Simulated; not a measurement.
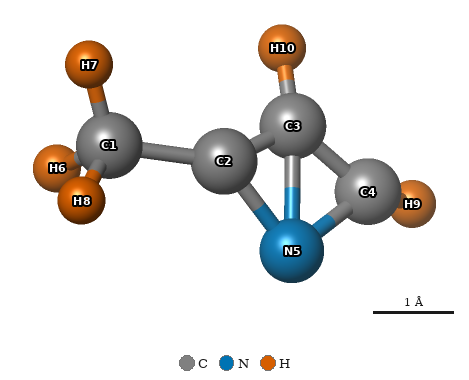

*The input geometry (ball-and-stick view, seen at a tilt; atoms are numbered from 1 in the order of the input).*

# Geometry relaxation of C₄H₅N (part 1 of 2)

C₄H₅N, computed with RKS PBE0-D4/cc-pVDZ.

It belongs to a series of runs on one base structure; here: end point B relaxed. Figures and captions count atoms from 1; the log counts them from 0 in places.

Input:
```yaml
crystal:
  periodic: [false, false, false]
  atoms:
    - { symbol: C, position_ang: [-1.5179, -0.2938, -0.3362] }
    - { symbol: C, position_ang: [-0.082, -0.4534, -0.0213] }
    - { symbol: C, position_ang: [0.6507, -0.4767, 0.9269] }
    - { symbol: C, position_ang: [1.8769, 0.0131, 0.8035] }
    - { symbol: "N", position_ang: [1.1486, 0.1385, -0.474] }
    - { symbol: H, position_ang: [-1.891, 0.7731, -0.068] }
    - { symbol: H, position_ang: [-2.1533, -0.9736, 0.1958] }
    - { symbol: H, position_ang: [-1.7006, -0.3638, -1.4266] }
    - { symbol: H, position_ang: [2.5672, 0.5797, 1.3849] }
    - { symbol: H, position_ang: [0.23832, -0.64714, 1.92138] }
basis:
  gaussian: { orbitals: cc-pVDZ }
hamiltonian:
  xc: pbe0
  dispersion: d4
relax:
  f_tol: 0.02
  max_steps: 50
```

Run as:
```bash
dft run input.yaml --threads 2 --pin off --max-ram 3072MiB --backend cpu --events-out ev --progress --plain --runs-dir out
```

What the program printed:
```
The last accepted step is kept in [file] (removed where the run ends without a failure and the disk answers)
Engine: dft, aarch64-unknown-linux-gnu
Functional definition: PBE0
  parameter a = 0.25
  parameter kappa = 0.804
  parameter beta = 0.06672455060314922
  exchange = (1 - a)*pbe_x(kappa = kappa, mu = beta*pi^2/3) + a*exact_x
  correlation = pbe_c(beta = beta)
1022 factors; integrals over basis functions are off by at most 2.8e-4 eV
mean field evaluation 1: about -5697.3251 eV, gradient 4.6e1 eV
mean field evaluation 2: about -5695.5933 eV, gradient 5.4e1 eV
mean field evaluation 4: about -5702.8411 eV, gradient 8.1e0 eV
mean field evaluation 8: about -5703.0753 eV, gradient 5.5e-1 eV
mean field evaluation 16: about -5703.0780 eV, gradient 1.3e-3 eV
mean field -5703.07802370 eV, -209.5842516857 hartree, gradient 1.3e-5 eV, S^2 0.000000; 0 other end points of the search recorded, 0 dependent functions left out
the calculation of the forces begins
reference -5703.07804651 eV, -209.5842525241 hartree; 18, 18 occupied and 77, 77 virtual orbitals, 1022 factors
relax step   1: F+E_penalty+E_count = -5703.22639589 eV  Δ(F+E_penalty+E_count) = +0.000e0 eV  max|allowed force component| = 1.629e1 eV/Å  Δτ_max = 0.0000 Å  (34 SCF iters, accepted)
these checks for a lower state are left out or cut short: starts, cluster_reference, orbital_swaps, neighbouring_geometries, increment
1022 factors; integrals over basis functions are off by at most 4.0e-4 eV
mean field -5706.20591409 eV, -209.6991995375 hartree, gradient 1.4e-5 eV, S^2 0.000000; 0 other end points of the search recorded, 0 dependent functions left out
[... from here on the field's lines of each further geometry are left out, up to the last ...]
relax step   2: F+E_penalty+E_count = -5706.35361966 eV  Δ(F+E_penalty+E_count) = -3.127e0 eV  max|allowed force component| = 7.226e0 eV/Å  Δτ_max = 0.1945 Å  (42 SCF iters, accepted)
relax step   3: F+E_penalty+E_count = -5707.50546005 eV  Δ(F+E_penalty+E_count) = -1.152e0 eV  max|allowed force component| = 2.297e0 eV/Å  Δτ_max = 0.1959 Å  (40 SCF iters, accepted)
relax step   4: F+E_penalty+E_count = -5707.77031417 eV  Δ(F+E_penalty+E_count) = -2.649e-1 eV  max|allowed force component| = 1.911e0 eV/Å  Δτ_max = 0.0560 Å  (36 SCF iters, accepted)
relax step   5: F+E_penalty+E_count = -5708.21473382 eV  Δ(F+E_penalty+E_count) = -4.444e-1 eV  max|allowed force component| = 7.863e0 eV/Å  Δτ_max = 0.1962 Å  (38 SCF iters, accepted)
relax step   6: F+E_penalty+E_count = -5708.73266109 eV  Δ(F+E_penalty+E_count) = -5.179e-1 eV  max|allowed force component| = 3.574e0 eV/Å  Δτ_max = 0.0615 Å  (34 SCF iters, accepted)
relax step   7: F+E_penalty+E_count = -5709.06674025 eV  Δ(F+E_penalty+E_count) = -3.341e-1 eV  max|allowed force component| = 2.205e0 eV/Å  Δτ_max = 0.2000 Å  (38 SCF iters, accepted)
relax step   8: F+E_penalty+E_count = -5709.33598626 eV  Δ(F+E_penalty+E_count) = -2.692e-1 eV  max|allowed force component| = 8.734e-1 eV/Å  Δτ_max = 0.0846 Å  (34 SCF iters, accepted)
relax step   9: F+E_penalty+E_count = -5709.42326796 eV  Δ(F+E_penalty+E_count) = -8.728e-2 eV  max|allowed force component| = 7.868e-1 eV/Å  Δτ_max = 0.0973 Å  (33 SCF iters, accepted)
relax step  10: F+E_penalty+E_count = -5709.46353011 eV  Δ(F+E_penalty+E_count) = -4.026e-2 eV  max|allowed force component| = 5.499e-1 eV/Å  Δτ_max = 0.1534 Å  (32 SCF iters, accepted)
relax step  11: F+E_penalty+E_count = -5709.47581285 eV  Δ(F+E_penalty+E_count) = -1.228e-2 eV  max|allowed force component| = 5.897e-1 eV/Å  Δτ_max = 0.0652 Å  (32 SCF iters, accepted)
relax step  12: F+E_penalty+E_count = -5709.48484977 eV  Δ(F+E_penalty+E_count) = -9.037e-3 eV  max|allowed force component| = 1.598e-1 eV/Å  Δτ_max = 0.0697 Å  (32 SCF iters, accepted)
relax step  13: F+E_penalty+E_count = -5709.48866522 eV  Δ(F+E_penalty+E_count) = -3.815e-3 eV  max|allowed force component| = 1.079e-1 eV/Å  Δτ_max = 0.0297 Å  (34 SCF iters, accepted)
relax step  14: F+E_penalty+E_count = -5709.48888912 eV  Δ(F+E_penalty+E_count) = -2.239e-4 eV  max|allowed force component| = 2.255e-2 eV/Å  Δτ_max = 0.0068 Å  (27 SCF iters, accepted)
relax step  15: F+E_penalty+E_count = -5709.48886442 eV  Δ(F+E_penalty+E_count) = +2.471e-5 eV  max|allowed force component| = 4.618e-2 eV/Å  Δτ_max = 0.0069 Å  (26 SCF iters, rejected (line search))
the calculation of the forces begins
reference -5709.34055525 eV, -209.8143954754 hartree; 18, 18 occupied and 77, 77 virtual orbitals, 1022 factors
relax step  16: F+E_penalty+E_count = -5709.48896252 eV  Δ(F+E_penalty+E_count) = -7.340e-5 eV  max|allowed force component| = 3.939e-3 eV/Å  Δτ_max = 0.0033 Å  (26 SCF iters, accepted)
```

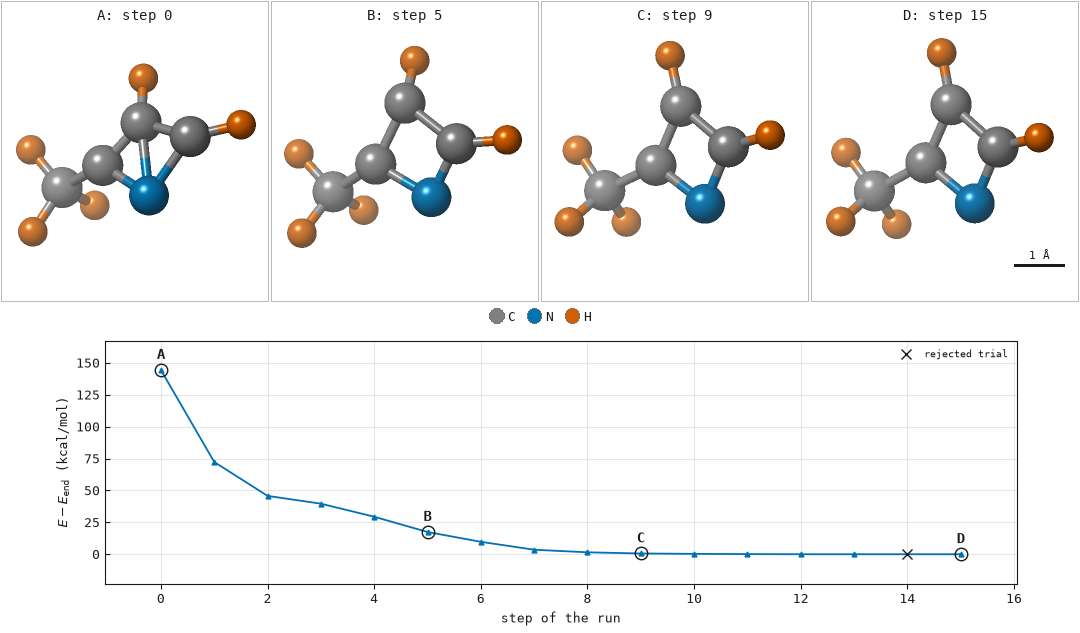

*Frames of the relaxation (ball-and-stick view, seen at a tilt) above the curves, on which the letters mark them (the first geometry is step 0 here and step 1 in the log).*

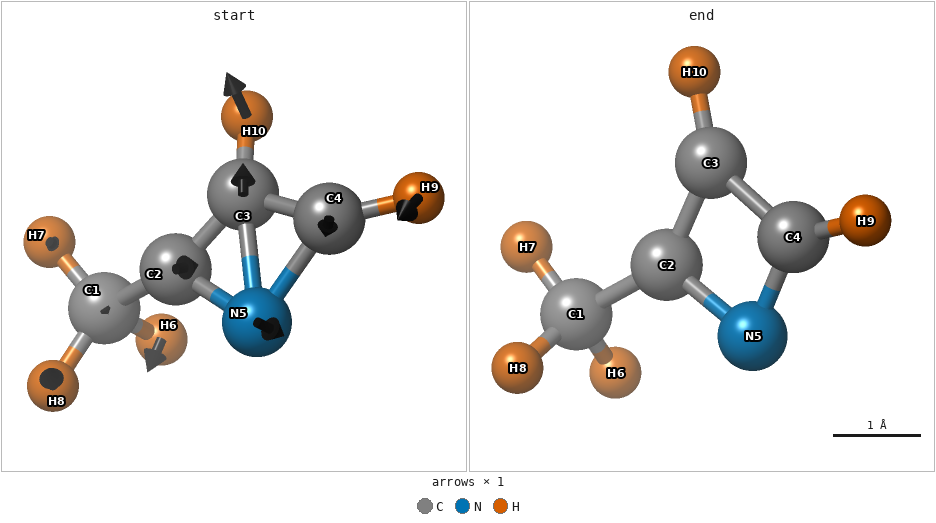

*Before (left) and after (right) the relaxation, at one scale (ball-and-stick view, seen at a tilt). The black arrows give the displacements, at true length.*

The atom that moves furthest after the best rigid fit is H10 (0.60 Å). Largest moves by element: H 0.60 Å, N 0.48 Å, C 0.42 Å. Among the contacts that change: C3–N5 1.609 → 2.120 Å, C3–C4 1.326 → 1.533 Å, C4–N5 1.476 → 1.284 Å, C2–C3 1.199 → 1.340 Å. Bonds break: C3–N5 (1.61 → 2.12 Å). Among the angles that change: C2–C3–C4 119.0° → 84.1°, C3–C4–N5 69.9° → 97.2°, C4–C3–H10 119.5° → 139.1°. Over 15 geometry steps the energy falls by 144.4 kcal/mol. The largest force component goes from 16 to 0.0039 eV/Å. The line search rejected the trial step at point 14 (counted from 0) and went back. (Atoms are counted from 1 in the order of the input.)

```
1022 factors; integrals over basis functions are off by at most 5.1e-4 eV
mean field -5709.34053210 eV, -209.8143946246 hartree, gradient 2.4e-5 eV, S^2 0.000000; 1 other end points of the search recorded, 0 dependent functions left out
the calculation of the forces begins
reference -5709.34055525 eV, -209.8143954754 hartree; 18, 18 occupied and 77, 77 virtual orbitals, 1022 factors
Total energy: -5709.48898567 eV, -209.8198501927 hartree
Atom 0 at    -1.492754    -0.227952    -0.380496 Å, force    -0.000114    -0.000527     0.000169 eV/Å
Atom 1 at    -0.162815    -0.160836     0.230457 Å, force     0.003517     0.003803    -0.000409 eV/Å
Atom 2 at     0.511309    -0.570781     1.313016 Å, force    -0.002396    -0.003131     0.000043 eV/Å
Atom 3 at     1.686976     0.172183     0.667630 Å, force    -0.000460     0.002139    -0.003682 eV/Å
Atom 4 at     1.065336     0.578559    -0.380113 Å, force    -0.002042    -0.001851     0.003939 eV/Å
Atom 5 at    -1.890386     0.790750    -0.527416 Å, force     0.000449    -0.000429    -0.000734 eV/Å
Atom 6 at    -2.193030    -0.808561     0.235169 Å, force    -0.000004     0.000587     0.000146 eV/Å
Atom 7 at    -1.422785    -0.680943    -1.384088 Å, force     0.000028    -0.000636     0.000277 eV/Å
Atom 8 at     2.738593     0.357233     0.924128 Å, force     0.000397    -0.000540     0.000442 eV/Å
Atom 9 at     0.296476    -1.153690     2.208093 Å, force     0.000625     0.000584    -0.000190 eV/Å
Dipole moment:    -0.194067    -0.213463     0.265385 e Å
```

Trajectory as extended XYZ (Å, eV, eV/Å), 16 frames, from step=1 to step=16:
```
10
Properties=species:S:1:pos:R:3:forces:R:3 step=1 energy=-5703.22640
C    -1.5179   -0.2938   -0.3362    0.4835   2.4457  -1.1993
C    -0.0820   -0.4534   -0.0213   -6.2501  -3.2535  -8.4796
C     0.6507   -0.4767    0.9269   -3.4518  -4.8980  16.2904
C     1.8769    0.0131    0.8035    3.4063  -0.4858  -7.6876
N     1.1486    0.1385   -0.4740    5.8490   7.0161  -0.8609
H    -1.8910    0.7731   -0.0680    0.5562  -1.3119  -0.2430
H    -2.1533   -0.9736    0.1958   -0.3090  -0.7973   0.4476
H    -1.7006   -0.3638   -1.4266   -0.1166  -0.2789   0.2558
H     2.5672    0.5797    1.3849    0.7536   0.6180  -0.4437
H     0.2383   -0.6471    1.9214   -0.9210   0.9455   1.9204
10
Properties=species:S:1:pos:R:3:forces:R:3 step=2 energy=-5706.35362
C    -1.5163   -0.2932   -0.3753   -0.0871   1.3758  -0.2060
C    -0.0969   -0.5124   -0.0551    0.1029  -0.6667  -3.4432
C     0.6144   -0.4946    1.0125   -2.2021  -2.8420   7.2261
C     1.9193   -0.0509    0.7472   -0.7776   0.2233  -5.5350
N     1.1352    0.3220   -0.4111    2.7077   2.0364   2.0865
H    -1.8689    0.7442   -0.0780    0.3360  -0.7090  -0.2210
H    -2.1484   -0.9866    0.1816   -0.0507  -0.3583   0.0244
H    -1.7145   -0.3759   -1.4502   -0.1546  -0.2455  -0.0945
H     2.6261    0.5445    1.3111    0.2862   0.3584  -0.4273
H     0.1870   -0.6012    2.0237   -0.1608   0.8277   0.5901
10
Properties=species:S:1:pos:R:3:forces:R:3 step=3 energy=-5707.50546
C    -1.4902   -0.2804   -0.4052   -0.2918  -0.0863   0.4174
C    -0.0782   -0.5757   -0.0744    0.9630   1.6484  -0.4271
C     0.5779   -0.5694    1.1075   -0.9194  -1.3998   1.2173
C     1.9091   -0.1082    0.6631   -1.7334   2.2968  -2.1306
N     1.0981    0.4794   -0.3004    1.3368  -2.2114   1.8116
H    -1.8210    0.7263   -0.0791    0.1571  -0.0488  -0.0800
H    -2.1232   -0.9988    0.1477    0.0208   0.0059  -0.1817
H    -1.7109   -0.3734   -1.4709   -0.0497  -0.1242  -0.2404
H     2.6343    0.5285    1.1885    0.1796  -0.2076  -0.1817
H     0.1410   -0.5323    2.1297    0.3368   0.1271  -0.2048
```

The PBE0-D4/cc-pVDZ relaxation behind this (10 atoms in its input) took 60 s of wall time on 2 threads of Arm Neoverse N1, with a peak memory of 0.2 GiB. The host was shared, and the program was a development build.
